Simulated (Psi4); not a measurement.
**Run report: BNH6, excited-state calculation**

The run: excited-state calculation of BNH6 (B(NH3)H3). Method and program: TDHF/cc-pVDZ, RHF (Psi4 1.11).

The geometry comes from this level: GFN2-xTB.

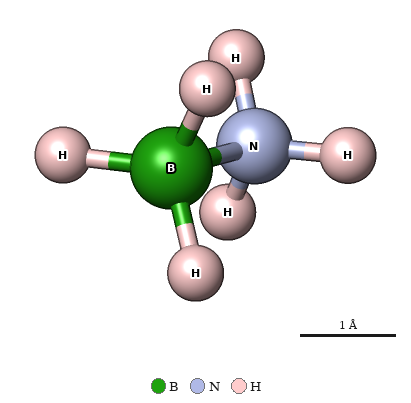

Figure 1. The structure (ball-and-stick view, seen at a tilt). Bond lengths as drawn: B–H 1.19 Å, B–N 1.66 Å and H–N 1.01 Å.

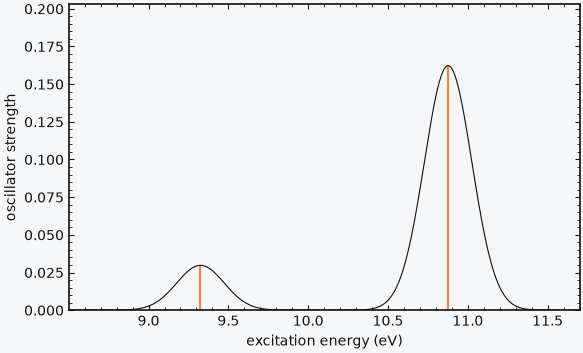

Figure 2. Computed excitations as sticks (degenerate states added up, dark ones marked on the axis), with a Gaussian envelope of 0.35 eV full width at half maximum, scaled to the tallest. Of the 3 states the lowest lies at 9.33 eV (f = 0.015); the strongest line is at 10.88 eV, or 114 nm (f = 0.162).

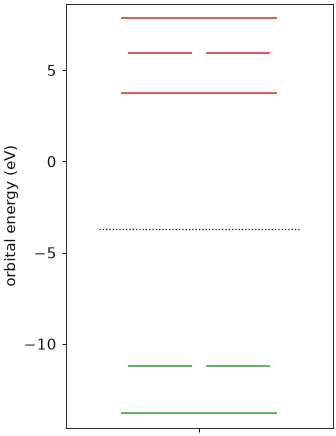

Figure 3. Orbital energies near the frontier; the dotted line parts filled from empty levels, and levels within 0.02 eV of each other stand side by side. Highest filled −11.21 eV, lowest empty 3.77 eV, 14.98 eV apart.

The input and output of the run follow.

Input (input.in):
```python
memory 1600 mb

molecule geom {
  B     -0.002200     0.002970    -0.830690
  N      0.002130    -0.003040     0.827960
  H     -0.956060     0.034440     1.153510
  H      0.515830     0.807160     1.152720
  H      0.449590    -0.854150     1.146140
  H      1.143350    -0.032090    -1.152840
  H     -0.545010     1.015160    -1.144860
  H     -0.607620    -0.970450    -1.151930
  symmetry c1
}

set {
  basis    cc-pVDZ
  puream   true
  scf_type pk
  save_jk  true
}

from psi4.driver.procrouting.response.scf_response import tdscf_excitations
e_tot, wfn = energy('scf', return_wfn=True)
states = tdscf_excitations(wfn, states=3, tda=False)
print_variables()
```

Command:
```bash
psi4 input.in input.out -n 1
```

The program's output:
```
Psi4 1.11 release

   => Loading Basis Set <=

    Name: CC-PVDZ
    Role: ORBITAL
    Keyword: BASIS

         ---------------------------------------------------------
                                   SCF
                              RHF Reference
                        1 Threads,   1525 MiB Core
         ---------------------------------------------------------

  ==> Geometry <==

    Molecular point group: c1
    Full point group: C1

    Geometry (in Angstrom), charge = 0, multiplicity = 1:

       Center              X                  Y                   Z               Mass
    ------------   -----------------  -----------------  -----------------  -----------------
         B           -0.002383091584     0.003285562520    -0.909617226012    11.009305360000
         N            0.001946908416    -0.002724437480     0.749032773988    14.003074004430
         H           -0.956243091584     0.034755562520     1.074582773988     1.007825032230
         H            0.515646908416     0.807475562520     1.073792773988     1.007825032230
         H            0.449406908416    -0.853834437480     1.067212773988     1.007825032230
         H            1.143166908416    -0.031774437480    -1.231767226012     1.007825032230
         H           -0.545193091584     1.015475562520    -1.223787226012     1.007825032230
         H           -0.607803091584    -0.970134437480    -1.230857226012     1.007825032230

  Running in c1 symmetry.

  Rotational constants: A =      2.49233  B =      0.59387  C =      0.59383 [cm^-1]
  Rotational constants: A =  74718.30480  B =  17803.76318  C =  17802.69842 [MHz]
  Nuclear repulsion =   40.786411378503296

  Charge       = 0
  Multiplicity = 1
  Electrons    = 18
  Nalpha       = 9
  Nbeta        = 9

  ==> Algorithm <==

  SCF Algorithm Type is PK.
  DIIS enabled.
  MOM disabled.
  Fractional occupation disabled.
  Guess Type is SAD.
  Energy threshold   = 1.00e-06
  Density threshold  = 1.00e-06
  Integral threshold = 1.00e-12

  ==> Primary Basis <==

  Basis Set: CC-PVDZ
    Blend: CC-PVDZ
    Number of shells: 30
    Number of basis functions: 58
    Number of Cartesian functions: 60
    Spherical Harmonics?: true
    Max angular momentum: 2

  ==> Integral Setup <==

  Using in-core PK algorithm.
   Calculation information:
      Number of atoms:                   8
      Number of AO shells:              30
      Number of primitives:             74
      Number of atomic orbitals:        60
      Number of basis functions:        58

      Integral cutoff                 1.00e-12
      Number of threads:                 1

  Performing in-core PK
  Using 2929232 doubles for integral storage.
  We computed 108345 shell quartets total.
  Whereas there are 108345 unique shell quartets.

  ==> DiskJK: Disk-Based J/K Matrices <==

    J tasked:                  Yes
    K tasked:                  Yes
    wK tasked:                  No
    Memory [MiB]:             1144
    Schwarz Cutoff:          1E-12

  Minimum eigenvalue in the overlap matrix is 7.7246583873E-03.
  Reciprocal condition number of the overlap matrix is 1.3955313235E-03.
    Using symmetric orthogonalization.

  ==> Pre-Iterations <==

  SCF Guess: Superposition of Atomic Densities via on-the-fly atomic UHF (no occupation information).

   -------------------------
    Irrep   Nso     Nmo
   -------------------------
     A         58      58
   -------------------------
    Total      58      58
   -------------------------

  ==> Iterations <==

                        Total Energy        Delta E     RMS |[F,P]|

   @RHF iter SAD:   -82.01171082267413   -8.20117e+01   0.00000e+00
   @RHF iter   1:   -82.54070949136079   -5.28999e-01   5.91845e-03 ADIIS/DIIS
   @RHF iter   2:   -82.61353836899778   -7.28289e-02   2.05949e-03 ADIIS/DIIS
   @RHF iter   3:   -82.62119091330425   -7.65254e-03   5.71895e-04 ADIIS/DIIS
   @RHF iter   4:   -82.62211132664517   -9.20413e-04   1.78751e-04 ADIIS/DIIS
   @RHF iter   5:   -82.62218089065217   -6.95640e-05   3.17284e-05 DIIS
   @RHF iter   6:   -82.62218546899095   -4.57834e-06   6.02199e-06 DIIS
   @RHF iter   7:   -82.62218562576935   -1.56778e-07   1.14651e-06 DIIS
   @RHF iter   8:   -82.62218563075199   -4.98264e-09   1.79532e-07 DIIS
  Energy and wave function converged.

  ==> Post-Iterations <==

    Orbital Energies [Eh]
    ---------------------

    Doubly Occupied:

       1A    -15.646114     2A     -7.524260     3A     -1.245858
       4A     -0.728716     5A     -0.728568     6A     -0.705561
       7A     -0.507290     8A     -0.412001     9A     -0.411940

    Virtual:

      10A      0.138694    11A      0.217414    12A      0.217429
      13A      0.288443    14A      0.313065    15A      0.313083
      16A      0.317125    17A      0.469763    18A      0.469810
      19A      0.569876    20A      0.667439    21A      0.667614
      22A      0.747273    23A      0.845477    24A      0.845587
      25A      0.848970    26A      0.947772    27A      0.947844
      28A      0.975084    29A      1.011410    30A      1.011530
      31A      1.060224    32A      1.415502    33A      1.415523
      34A      1.513231    35A      1.573554    36A      1.573697
      37A      1.657459    38A      1.668935    39A      1.773923
      40A      1.964966    41A      1.965065    42A      1.997857
      43A      2.071696    44A      2.071962    45A      2.190051
      46A      2.193952    47A      2.194185    48A      2.463068
      49A      2.463257    50A      2.464021    51A      2.619431
      52A      2.619684    53A      2.685144    54A      2.775395
      55A      2.775603    56A      2.974238    57A      3.243335
      58A      3.243726

    Final Occupation by Irrep:
              A
    DOCC [     9 ]
    NA   [     9 ]
    NB   [     9 ]

  @RHF Final Energy:   -82.62218563075199

   => Energetics <=

    Nuclear Repulsion Energy =             40.7864113785032956
    One-Electron Energy =                -190.9965720466721280
    Two-Electron Energy =                  67.5879750374168538
    Total Energy =                        -82.6221856307519857

Computation Completed

Properties will be evaluated at   0.000000,   0.000000,   0.000000 [a0]

Properties computed using the SCF density matrix

 Multipole Moments:

 ------------------------------------------------------------------------------------
     Multipole            Electronic (a.u.)      Nuclear  (a.u.)        Total (a.u.)
 ------------------------------------------------------------------------------------

 L = 1.  Multiply by 2.5417464519 to convert [e a0] to [Debye]
 Dipole X            :          0.0045624            0.0013121            0.0058745
 Dipole Y            :         -0.0067543           -0.0012848           -0.0080391
 Dipole Z            :          1.7302072            0.4239032            2.1541105
 Magnitude           :                                                    2.1541335

 ------------------------------------------------------------------------------------

	total time  =          1 seconds =       0.02 minutes

******************************************************************************************
**********                               WARNING                                **********
**********       The names of excited state variables changed between 1.5       **********
**********     and 1.6. For a quick solution, remove the symmetry specifier     **********
**********   from the variable name. For full details, see 'Notes on Psivars'   **********
**********                        in the documentation.                         **********
******************************************************************************************

         ---------------------------------------------------------
                         TDSCF excitation energies
         ---------------------------------------------------------

  ==> Options <==

     Residual threshold  : 1.0000e-04
     Initial guess       : denominators
     Reference           : RHF
     Solver type         : RPA (Hamiltonian)

  ==> Requested Excitations <==

      3 singlet states with A symmetry

  ==> Seeking the lowest 3 singlet states with A symmetry

                        Generalized Hamiltonian Solver

  ==> Options <==

    Max number of iterations        = 60
    Eigenvector tolerance           = 1.0000e-04
    Max number of expansion vectors = 600

  => Iterations <=
                              Max[D[value]]     Max[|R|]   # vectors
  HamiltonianSolver iter   1:   4.20578e-01  2.00960e-01     12
  HamiltonianSolver iter   2:   1.93196e-02  8.53614e-02     18
  HamiltonianSolver iter   3:   1.44250e-03  2.57616e-02     24
  HamiltonianSolver iter   4:   9.41781e-05  8.45089e-03     30
  HamiltonianSolver iter   5:   9.83026e-06  2.51036e-03     36
  HamiltonianSolver iter   6:   7.39245e-07  6.11138e-04     42
  HamiltonianSolver iter   7:   5.54427e-08  2.32711e-04     48
  HamiltonianSolver iter   8:   9.53008e-09  1.08866e-04     50
  HamiltonianSolver iter   9:   2.69812e-09  6.75148e-05     52      Converged

******************************************************************************************
**********                               WARNING                                **********
**********  Length-gauge rotatory strengths are **NOT** gauge-origin invariant  **********
******************************************************************************************

                                    Excitation Energy         Total Energy        Oscillator Strength             Rotatory Strength
     #   Sym: GS->ES (Trans)        au              eV              au          au (length)    au (velocity)    au (length)    au (velocity)
    ---- -------------------- --------------- --------------- --------------- --------------- --------------- --------------- ---------------
     1        A->A (1 A)       0.34267         9.32463        -82.27951        0.0149          0.0158         -0.0001          0.0002
     2        A->A (1 A)       0.34272         9.32598        -82.27946        0.0149          0.0158          0.0001          0.0004
     3        A->A (1 A)       0.39971         10.87669       -82.22247        0.1623          0.1715          0.0010          0.0010

Contributing excitations and de-excitations
Only contributions with abs(coeff) > 1.00e-01 will be printed:

Excited State    1 (1 A):   0.34267 au   132.96 nm f = 0.0149
  Sums of squares: Xssq =  1.000370e+00; Yssq =  3.698770e-04; Xssq - Yssq =  1.000000e+00
      9a  ->  10a    -0.936646 (87.730%)
      9a  ->  13a     0.312466 ( 9.764%)

Excited State    2 (1 A):   0.34272 au   132.94 nm f = 0.0149
  Sums of squares: Xssq =  1.000370e+00; Yssq =  3.698892e-04; Xssq - Yssq =  1.000000e+00
      8a  ->  10a    -0.936640 (87.729%)
      8a  ->  13a     0.312452 ( 9.763%)

Excited State    3 (1 A):   0.39971 au   113.99 nm f = 0.1623
  Sums of squares: Xssq =  1.001046e+00; Yssq =  1.045825e-03; Xssq - Yssq =  1.000000e+00
      6a  ->  10a    -0.234041 ( 5.478%)
      7a  ->  10a     0.956193 (91.430%)

******************************************************************************************
**********                               WARNING                                **********
**********       The names of excited state variables changed between 1.5       **********
**********     and 1.6. For a quick solution, remove the symmetry specifier     **********
**********   from the variable name. For full details, see 'Notes on Psivars'   **********
**********                        in the documentation.                         **********
******************************************************************************************

  Variable Map:
  ----------------------------------------------------------------------------
  "CURRENT ENERGY"           =>     -82.622185630752
  "CURRENT REFERENCE ENERGY" =>     -82.622185630752
  "DD SOLVATION ENERGY"      =>       0.000000000000
  "HF KINETIC ENERGY"        =>      82.554305885026
  "HF POTENTIAL ENERGY"      =>    -165.176491515778
  "HF TOTAL ENERGY"          =>     -82.622185630752
  "HF VIRIAL RATIO"          =>       2.000822243552
  "NUCLEAR REPULSION ENERGY" =>      40.786411378503
  "ONE-ELECTRON ENERGY"      =>    -190.996572046672
  "PCM POLARIZATION ENERGY"  =>       0.000000000000
  "PE ENERGY"                =>       0.000000000000
  "SCF ITERATION ENERGY"     =>     -82.622185630752
  "SCF ITERATIONS"           =>       8.000000000000
  "SCF TOTAL ENERGY"         =>     -82.622185630752
  "TWO-ELECTRON ENERGY"      =>      67.587975037417

  Array Variable Map:
  ----------------------------------------------------------------------------
  "CURRENT DIPOLE"           =>       0.005874544973 ... 2.154110456808 1 by 3
  "SCF DIPOLE"               =>       0.005874544973 ... 2.154110456808 1 by 3
  "SCF TOTAL ENERGIES"       =>     -82.011710822674 ... -82.622185630752 1 by 9

    Psi4 run time: 0:00:01.72
```

Summary:

- outcome: converged
- total energy: −82.622186 hartree
- basis functions: 58
- HOMO: −11.21 eV
- LUMO: 3.77 eV
- dipole moment: 5.48 D
- lowest excitation: 9.32 eV
- hardware: 1 thread of Intel Xeon (Sapphire Rapids), 16 GiB of memory available, shared host
- wall time: 2.6 s
- peak memory: 0.24 GiB
